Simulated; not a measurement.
```xyz
13

Si   -0.5112    1.0337    0.5198
O     0.1374   -0.2898   -0.8623
C    -0.4928   -1.4998   -1.1502
H    -1.5189   -0.0075    0.8799
H    -0.7551    1.9944   -0.5833
H    -0.6881    1.9469    1.7200
H     1.1087   -0.1062   -0.0740
N     1.3069    0.6777    0.8353
H     0.1230   -2.3583   -0.8513
H    -0.6907   -1.5857   -2.2241
H    -1.4530   -1.5789   -0.6195
H     1.5045    0.3190    1.7607
H     1.9292    1.4545    0.6489
```

A transition-state structure; geometry: PBE0-D4/def2-TZVP.

These are results of an electronic-structure code, RKS PBE0-D4/def2-TZVPP, not measurements.

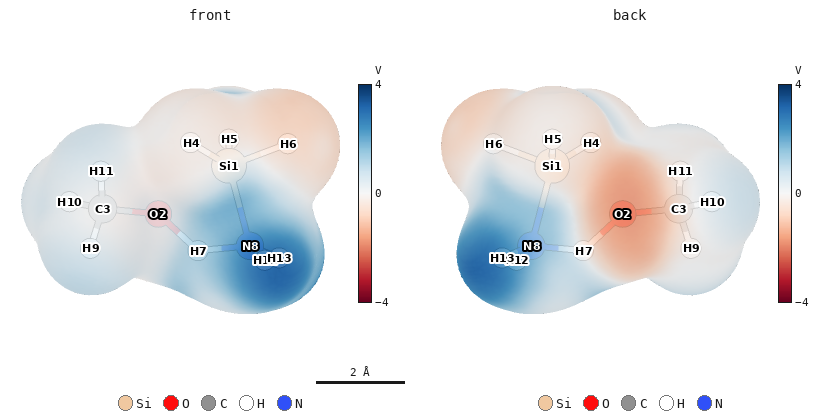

CH$_{9}$NOSi. The electrostatic potential painted on the density surface at 0.004 e/bohr³, seen from the front and from behind; red is negative and blue positive.

> Which sites attract a positive test charge, and which a negative one?

A positive charge is drawn to the negative regions and a negative charge to the positive ones. The most negative region (about −1.7 V) lies over O2, the most positive (about +3.2 V) over H12 and H13. O2 is a likely acceptor of a hydrogen bond.

The PBE0-D4/def2-TZVPP run behind this (13 atoms in its input) took 2.2 s of wall time on 4 threads of Arm Neoverse V2. The command was `dft run in.yaml --threads 4 --pin off --events-out ev --progress --plain --max-ram 9574MiB`. The host was shared, and the program was a development build.
